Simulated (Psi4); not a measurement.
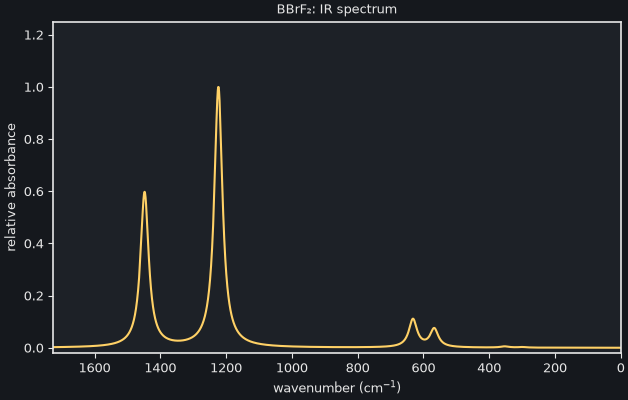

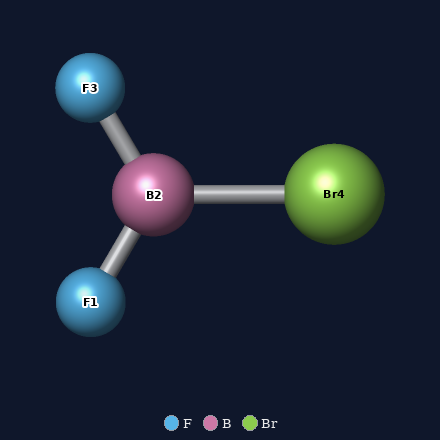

Infrared spectrum of BBrF₂, SMILES FB(F)Br. Unscaled harmonic wavenumbers and double-harmonic intensities, PBE0/def2-TZVP (dispersion D4) with Psi4, at a geometry relaxed at this level, isolated molecule. Lorentzian lines of 30 cm⁻¹ full width. Close modes add up in the curve.

> Which lines are the most intense?

1223.4 cm⁻¹ (503.2 km/mol), 1447.8 cm⁻¹ (299.4 km/mol) and 631.8 cm⁻¹ (54.1 km/mol).

> List the modes.

```
  cm⁻¹  km/mol
 298.7     1.1
 352.8     2.3
 567.1    35.4
 631.8    54.1
1223.4   503.2
1447.8   299.4
```

Time and hardware: the Psi4 run behind this (4 atoms in its input) needed 58 s (wall time) on 2 threads of Intel Xeon 6975P-C (Granite Rapids). The host was shared with other jobs, which can slow a run.
